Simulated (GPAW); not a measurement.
# Pb chain with an N atom on top of one atom: one junction, four ways to compute it

The conductance of a Pb chain with an N atom on top of one atom at zero bias, for electrons of each energy, on one geometry (GPAW), by PBE and DZP basis; PBE and SZP basis; PBE and SZ basis; LDA and DZP basis. SZ, SZP and DZP are atomic-orbital bases of growing size. The atoms stand where they were built, without relaxation. Spin–orbit coupling is left out, which changes the bands of Pb strongly. Both spins are treated alike.

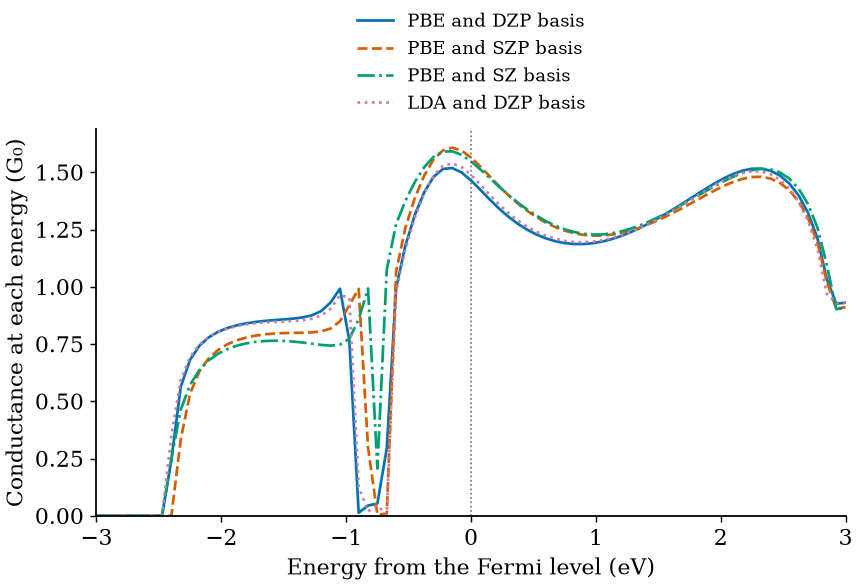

| run | conductance at the Fermi level (G₀ = 2e²/h) |
| --- | --- |
| PBE and DZP basis | 1.46 |
| PBE and SZP basis | 1.56 |
| PBE and SZ basis | 1.55 |
| LDA and DZP basis | 1.49 |

At the Fermi level the conductances lie within 7 % of each other. The largest difference from the first one anywhere in the window is 0.98 G₀. Peaks and dips narrower than the step between energies can be missed or misdrawn.

Measured cost of this study's runs, whether or not they are used above (GPAW, transmission, Pb11N, 12 atoms, k-mesh 1×1×3, transverse mesh 1×1), all on 2 threads of Arm Neoverse V2, shared host:

| level | basis | wall time |
| --- | --- | --- |
| PBE, LCAO | dzp | 55 s |
| PBE, LCAO | szp(dzp) | 50 s |
| PBE, LCAO | sz(dzp) | 38 s |
| LDA, LCAO | dzp | 50 s |
